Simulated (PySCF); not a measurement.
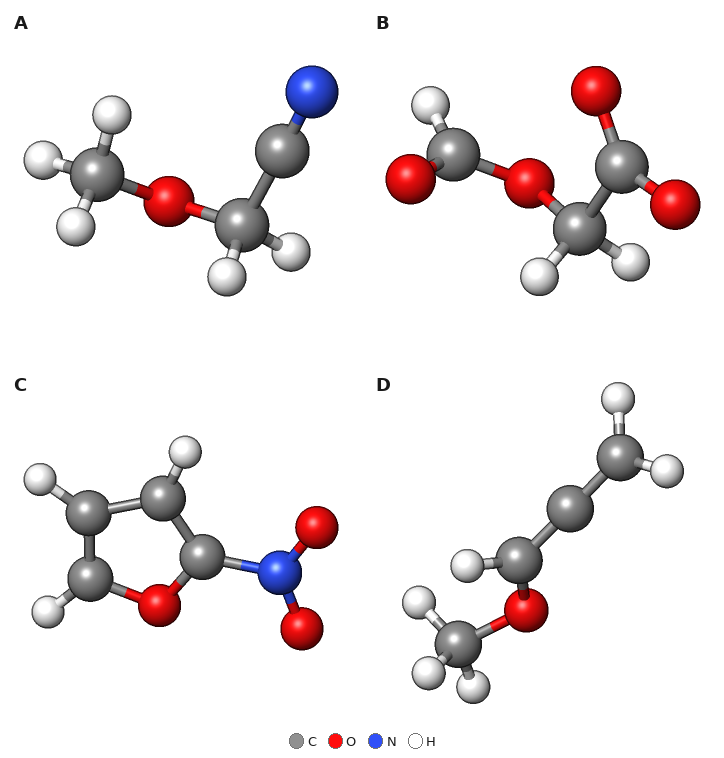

Source: calculation with PySCF.

Which panel belongs to which SMILES?
(1) O=[N+]([O-])c1ccco1
(2) COCC#N
(3) C=C=COC
(4) O=COCC(=O)[O-]

Answer. A is (2), B is (4), C is (1), D is (3).

Run times: 4 timed runs behind this (inputs of 10 to 11 atoms) needed 30 to 53 s of wall time each, on one thread of various Arm Neoverse and Intel Xeon processors. The hosts were shared with other jobs, which can slow a run.
